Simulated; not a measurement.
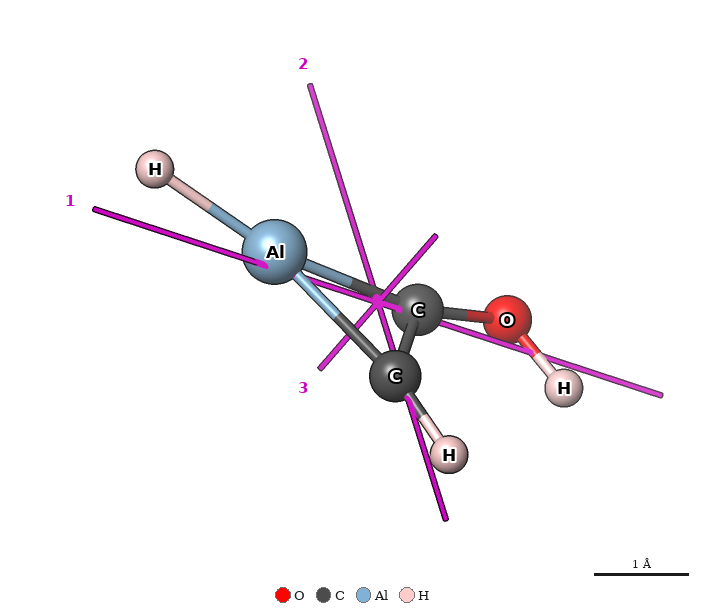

The three principal axes of inertia are drawn and numbered. Atoms fade into the background with distance from the viewer. The geometry was computed by an optimisation with PBE-D4/def2-SVP. No frequency run is at hand to confirm it as a minimum. Masses are those of the most abundant isotopes; constants are for the rigid equilibrium geometry.

Question: Which line is the a axis (least moment of inertia), which b and which c?

Answer: a is line 1, b is line 2, c is line 3; the moments are 26.3, 120, 146 u Å².

Question: Classify the rotor and give the rotational constants (GHz).

Answer: An asymmetric top (Cs): A = 19.2, B = 4.22, C = 3.46 GHz. Ray's parameter κ is −0.90, close to the prolate limit.

Cost: the run behind this (7 atoms in its input) took 7 s on 2 threads of Intel Xeon 6975P-C. The host was shared with other jobs. The program was a development build.
